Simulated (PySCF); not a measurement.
## What a change does: NMR shielding calculation on C$_{4}$H$_{10}$Si

System: C$_{4}$H$_{10}$Si.
Method of the first run: GIAO PBE0/STO-3G NMR shielding, non-relativistic, gas phase (PySCF 2.14.0).

The geometry comes from this level: PBE0-D3(BJ)/def2-SVP. Text and figures count atoms from 1; the logs count them from 0 in places.

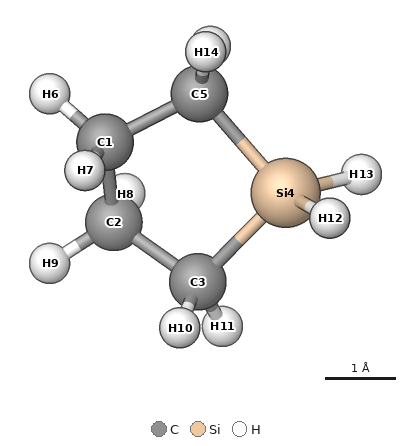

Fig. 1: The structure as given in the input (ball-and-stick view, seen at a tilt; atoms are numbered from 1 in the order of the input). Bond lengths as drawn: C–C 1.53 to 1.54 Å, C–H 1.10 Å, C–Si 1.90 Å and H–Si 1.50 Å.

**The input, the first run**
```
{"job": {"kind": "nmr", "xc": "PBE0", "basis": "STO-3G", "pop": true}, "charge": 0, "multiplicity": 1}
C     -0.632111    -0.854299    -0.295984
C     -0.777371     0.618082     0.101103
C      0.481270     1.376664    -0.351328
Si     1.879172     0.126650    -0.038426
C      0.729112    -1.369414     0.200329
H     -1.468844    -1.460097     0.089167
H     -0.673903    -0.930664    -1.397416
H     -0.871395     0.683579     1.200025
H     -1.697676     1.058829    -0.316142
H      0.429869     1.592854    -1.431772
H      0.609026     2.340755     0.163181
H      2.817721    -0.008423    -1.196663
H      2.695252     0.431327     1.178850
H      1.055204    -2.283457    -0.317427
H      0.679055    -1.610324     1.275924
```

The first line tells a small driver script what to run in PySCF; the rest is the geometry in Å.

Command:
```bash
OMP_NUM_THREADS=1 python <driver script> task.json out
```

Hardware: 1 CPU thread, shared host.

**Output (the first run)**
```
coarse grid: 12168 points
cycle   1  E = -442.4547218399  dE =  1.057e-01  |g| = 2.719e-01  |ddm| = 4.517e+00
cycle   2  E = -442.4600908249  dE = -5.369e-03  |g| = 2.420e-01  |ddm| = 7.139e-01
cycle   3  E = -442.4787712697  dE = -1.868e-02  |g| = 1.248e-02  |ddm| = 3.442e-01
cycle   4  E = -442.4788148550  dE = -4.359e-05  |g| = 5.687e-03  |ddm| = 2.499e-02
cycle   5  E = -442.4788249981  dE = -1.014e-05  |g| = 5.380e-04  |ddm| = 8.007e-03
cycle   6  E = -442.4788251076  dE = -1.095e-07  |g| = 1.156e-04  |ddm| = 1.042e-03
final grid: 110480 points
cycle   7  E = -442.4513903849  dE = -5.272e-06  |g| = 3.972e-03  |ddm| = 1.310e-02
cycle   8  E = -442.4513914878  dE = -1.103e-06  |g| = 3.542e-03  |ddm| = 1.039e-02
cycle   9  E = -442.4513955211  dE = -4.033e-06  |g| = 1.548e-04  |ddm| = 4.948e-03
cycle  10  E = -442.4513955285  dE = -7.381e-09  |g| = 2.042e-05  |ddm| = 2.268e-04
cycle  11  E = -442.4513955286  dE = -1.237e-10  |g| = 3.859e-06  |ddm| = 3.072e-05
converged SCF energy = -442.4513955286

GIAO shielding tensors (ppm)
atom      isotropic    diamagn.    paramagn.     s11        s22        s33       span
  0 C      202.951     244.929     -41.978    181.206    211.761    215.886     34.680
  1 C      202.934     245.231     -42.297    181.208    211.799    215.795     34.588
  2 C      221.626     246.305     -24.679    208.309    214.272    242.299     33.990
  3 Si     535.959     869.207    -333.248    480.107    525.967    601.803    121.695
  4 C      221.668     246.338     -24.670    208.320    214.280    242.405     34.085
  5 H       31.477      30.861       0.617     25.357     28.122     40.952     15.595
  6 H       31.770      32.249      -0.479     27.111     28.563     39.637     12.526
  7 H       31.772      32.625      -0.852     27.155     28.536     39.626     12.471
  8 H       31.481      30.969       0.512     25.361     28.115     40.966     15.605
  9 H       32.185      31.406       0.779     27.331     28.214     41.009     13.678
 10 H       32.185      30.291       1.895     26.698     28.065     41.793     15.095
 11 H       30.631      30.661      -0.029     27.172     27.248     37.473     10.301
 12 H       30.637      30.878      -0.241     27.186     27.249     37.475     10.289
 13 H       32.190      30.054       2.136     26.699     28.083     41.789     15.090
 14 H       32.170      31.522       0.648     27.268     28.224     41.017     13.750
```

The second run used a changed input.

**The two runs side by side**

| quantity | the first run | the second run |
| --- | --- | --- |
| outcome | converged | converged |
| total energy (hartree) | −442.451396 | −447.538521 |
| HOMO (eV) | −6.36 | −8.00 |
| LUMO (eV) | 8.01 | 1.47 |
| dipole moment (D) | 0.13 | 0.77 |
| shielding of C1 (ppm) | 203.0 | 169.7 |
| shielding of C2 (ppm) | 202.9 | 169.7 |
| shielding of C3 (ppm) | 221.6 | 189.2 |
| shielding of Si4 (ppm) | 536.0 | 454.8 |
| shielding of C5 (ppm) | 221.7 | 189.5 |
| shielding of H12 (ppm) | 30.6 | 28.7 |
| shielding of H13 (ppm) | 30.6 | 28.7 |
| SCF iterations | 11 | 11 |
| basis functions | 39 | 69 |
| wall time (shared host) | 3.4 s | 6.3 s |

What was changed in the input?

The change (lines with − go, lines with + come):
```diff
-"basis": "STO-3G"
+"basis": "6-31G"
```

The total energy of the second run is 3192.2 kcal/mol lower, which measures the change of settings and not a stability. The HOMO goes from −6.36 to −8.00 eV. The LUMO goes from 8.01 to 1.47 eV. The dipole moment goes from 0.13 to 0.77 D. Of all shieldings, the largest change is that of Si4, by −81.2 ppm. The number of SCF iterations is the same. The basis functions go from 39 to 69.

**Output (the second run)**
```
coarse grid: 12168 points
cycle   1  E = -447.5458697243  dE =  3.433e-01  |g| = 3.950e-01  |ddm| = 3.228e+00
cycle   2  E = -447.5244050832  dE =  2.146e-02  |g| = 4.794e-01  |ddm| = 9.197e-01
cycle   3  E = -447.5893412563  dE = -6.494e-02  |g| = 1.609e-02  |ddm| = 5.489e-01
cycle   4  E = -447.5894301896  dE = -8.893e-05  |g| = 4.709e-03  |ddm| = 3.895e-02
cycle   5  E = -447.5894387127  dE = -8.523e-06  |g| = 8.717e-04  |ddm| = 1.018e-02
final grid: 110480 points
cycle   6  E = -447.5385087077  dE = -9.770e-06  |g| = 6.585e-03  |ddm| = 1.689e-02
cycle   7  E = -447.5385022238  dE =  6.484e-06  |g| = 8.172e-03  |ddm| = 1.553e-02
cycle   8  E = -447.5385207916  dE = -1.857e-05  |g| = 1.471e-04  |ddm| = 8.925e-03
cycle   9  E = -447.5385207995  dE = -7.877e-09  |g| = 6.406e-05  |ddm| = 3.651e-04
cycle  10  E = -447.5385208006  dE = -1.092e-09  |g| = 1.861e-05  |ddm| = 7.926e-05
cycle  11  E = -447.5385208007  dE = -9.720e-11  |g| = 4.253e-06  |ddm| = 3.120e-05
converged SCF energy = -447.5385208007

GIAO shielding tensors (ppm)
atom      isotropic    diamagn.    paramagn.     s11        s22        s33       span
  0 C      169.665     242.281     -72.616    147.994    175.628    185.373     37.379
  1 C      169.658     242.467     -72.809    147.928    175.706    185.340     37.412
  2 C      189.225     247.737     -58.512    172.945    184.720    210.010     37.065
  3 Si     454.796     880.249    -425.453    399.377    460.785    504.225    104.848
  4 C      189.451     247.975     -58.524    173.117    184.975    210.260     37.143
  5 H       30.538      29.787       0.750     24.865     28.351     38.396     13.531
  6 H       31.173      30.018       1.155     26.326     28.813     38.382     12.056
  7 H       31.169      29.892       1.277     26.362     28.783     38.363     12.001
  8 H       30.541      29.893       0.649     24.872     28.338     38.414     13.543
  9 H       31.764      29.834       1.930     26.460     28.843     39.989     13.529
 10 H       31.641      29.523       2.117     26.350     28.526     40.046     13.696
 11 H       28.730      29.065      -0.335     25.355     25.935     34.899      9.544
 12 H       28.738      29.016      -0.278     25.355     25.942     34.916      9.562
 13 H       31.653      29.601       2.052     26.338     28.555     40.066     13.728
 14 H       31.741      29.748       1.994     26.400     28.840     39.985     13.584
```

Hardware for the timed runs behind this: one thread of Arm Neoverse V1. The machines were shared with other jobs.
